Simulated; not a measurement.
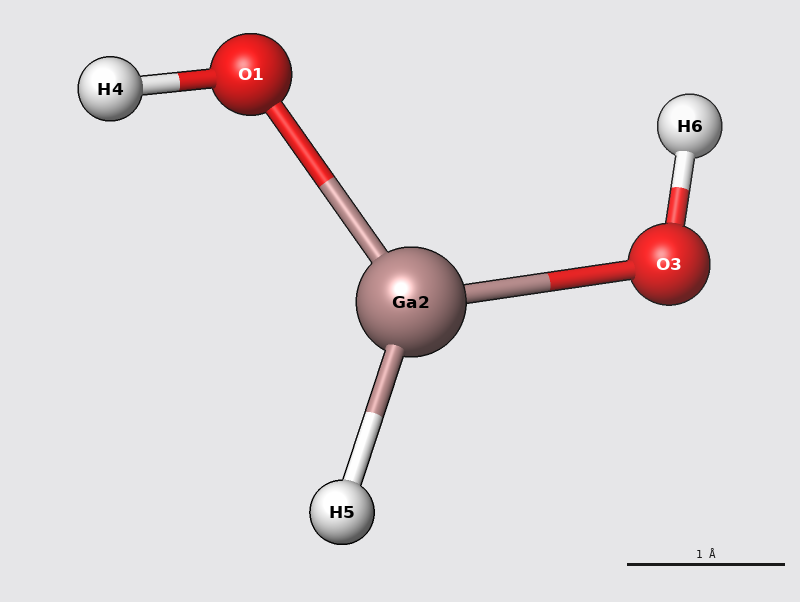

The picture comes from a calculation with the program.

The atoms are numbered. The species has charge +1 and is a spin doublet. Geometry: the geometry of the neutral molecule.

What is the geometry at Ga2?

Ga2 has 3 neighbours (O1 at 1.79, O3 at 1.78, H5 at 1.55 Å); the arrangement is trigonal planar.

What is the geometry at O1?

O1 has 2 neighbours (Ga2 at 1.79, H4 at 0.96 Å); the arrangement is bent.

What is the geometry at O3?

O3 has 2 neighbours (Ga2 at 1.78, H6 at 0.96 Å); the arrangement is bent.

A run of the PBE-D4/def2-TZVPP calculation behind this (6 atoms in its input) took 5.5 s (wall time) on 4 threads of Arm Neoverse V1. The host was shared, and the program was a development build.
